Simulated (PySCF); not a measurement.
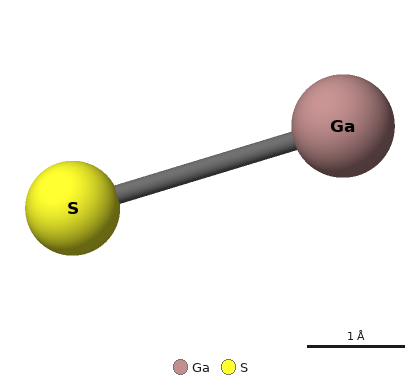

A diatomic species, drawn at its PBE0/pcseg-1 (UKS) bond length. State: charge +1, triplet. Singly occupied orbitals: π↑↑. Program: PySCF 2.14.0; non-relativistic.

Give the equilibrium distance, the harmonic wavenumber and the dissociation energy to ground-configuration atoms with CCSD(T)/3-21G (UHF); M06-2X/3-21G (UKS); PBE0/pcseg-1 (UKS).

The species is GaS(+).

```csv
level,r_e (Å),ω_e (cm⁻¹),D_e (eV)
CCSD(T)/3-21G (UHF),3.219,96,0.39
M06-2X/3-21G (UKS),2.948,144,0.59
PBE0/pcseg-1 (UKS),2.937,143,0.60
```
